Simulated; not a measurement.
# C₃H₉B···SiH₄: what the fields show

Input file:

```
crystal:
  periodic: [false, false, false]
  atoms:
    - {symbol: B, position_ang: [-0.543322, -0.193424, -0.819103]}
    - {symbol: C, position_ang: [0.699351, 0.431059, -1.549011]}
    - {symbol: C, position_ang: [-1.772053, 0.714260, -0.453241]}
    - {symbol: C, position_ang: [-0.632440, -1.749079, -0.620372]}
    - {symbol: Si, position_ang: [1.526326, 0.538806, 2.372894]}
    - {symbol: H, position_ang: [0.274131, 0.012864, 1.772885]}
    - {symbol: H, position_ang: [1.195813, 1.659907, 3.288445]}
    - {symbol: H, position_ang: [2.428429, 1.021861, 1.298400]}
    - {symbol: H, position_ang: [2.194989, -0.545084, 3.136030]}
    - {symbol: H, position_ang: [1.625572, -0.134100, -1.420310]}
    - {symbol: H, position_ang: [0.475545, 0.404770, -2.626411]}
    - {symbol: H, position_ang: [0.880888, 1.480652, -1.305484]}
    - {symbol: H, position_ang: [-2.425664, 0.733679, -1.338548]}
    - {symbol: H, position_ang: [-2.384676, 0.327151, 0.364487]}
    - {symbol: H, position_ang: [-1.512739, 1.755815, -0.248194]}
    - {symbol: H, position_ang: [0.337184, -2.241964, -0.515116]}
    - {symbol: H, position_ang: [-1.082435, -2.159728, -1.537028]}
    - {symbol: H, position_ang: [-1.285097, -2.057646, 0.199778]}
basis:
  gaussian: {orbitals: def2-TZVPP}
hamiltonian: {xc: pbe0, dispersion: d4}
output: {orbitals: {seedname: orbitals}}
```

Launched as:

```sh
dft run in.yaml --threads 4 --pin off --events-out ev --progress --plain --max-ram 66560MiB --backend cuda --devices 0, --max-vram 37GiB
```

The reactant side of a reaction path; geometry: PBE0-D4/def2-TZVP.

All numbers below come from an electronic-structure code, RKS PBE0-D4/def2-TZVPP.

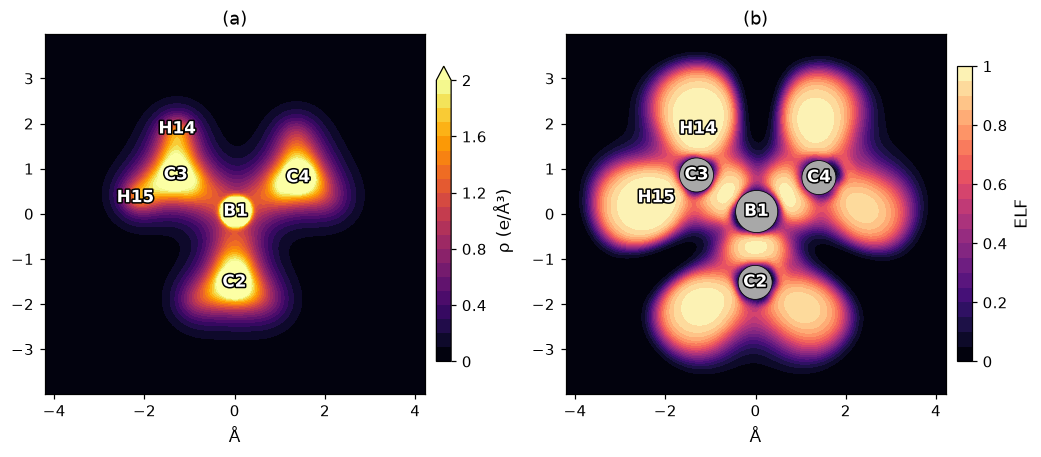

Figure 1. (a) total electron density; (b) electron localisation function on the plane of atoms C2, B1 and C4. Grey discs cover the atomic cores in the ELF map.

Q: Read the bonding off the picture.

A: The section cuts through B, C and H sites. C–B (1.57 Å): the density is about 1.4 e/Å³ at the midpoint; the ELF peaks at about 1 between the atoms; a shared electron pair. C–H (1.09 Å): ρ is about 1.9 e/Å³ halfway; the ELF climbs to about 1 towards the hydrogen, as it does in any bond to H: a covalent bond by its length.

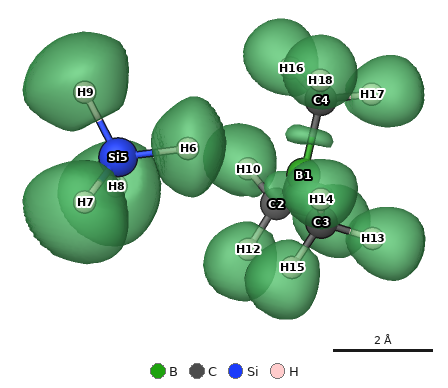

Figure 2. Isosurface of the electron localisation function at 0.9 (green), seen at a tilt. Only the valence region is drawn (cores and ρ < 0.01 e/Å³ removed).

Q: Where are the electrons localised?

A: The surface consists of three regions between bonded B–C atoms (shared pairs) and 13 regions around hydrogen nuclei.


B1···H6 (2.73 Å): the ELF climbs to about 1 towards the hydrogen (a non-bonded, intermolecular contact).

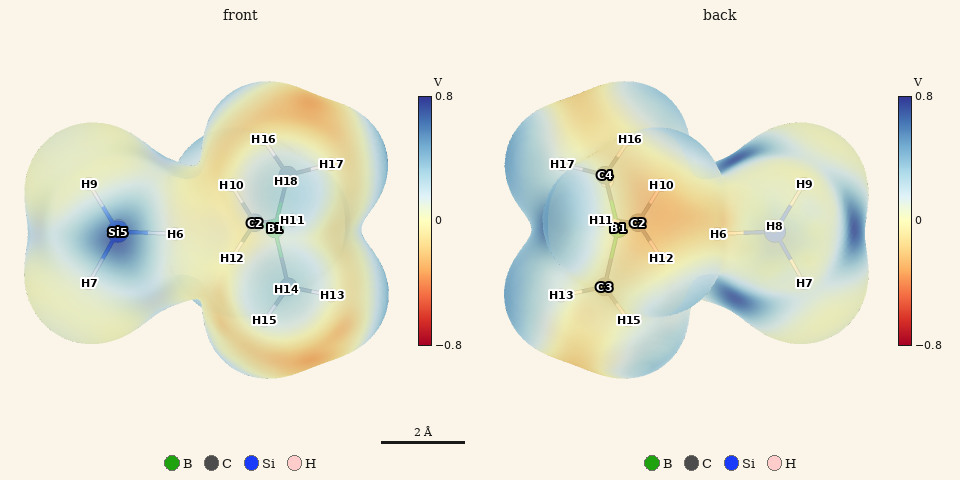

Figure 3. The molecular electrostatic potential painted on the density surface at 0.001 e/bohr³, seen from the front and from behind; red is negative and blue positive.

Q: Describe the electrostatic potential map.

A: The most negative region (about −0.3 V) lies over C2, C3 and C4, the most positive (about +0.7 V, or +16 kcal/mol for a unit charge) over B1 and Si5.

Cost: the PBE0-D4/def2-TZVPP run behind this (18 atoms in its input) needed 3.9 s of wall time on one NVIDIA H100 GPU, with 4 threads of AMD EPYC 7R13. The host and GPU were shared, and the program was a development build.
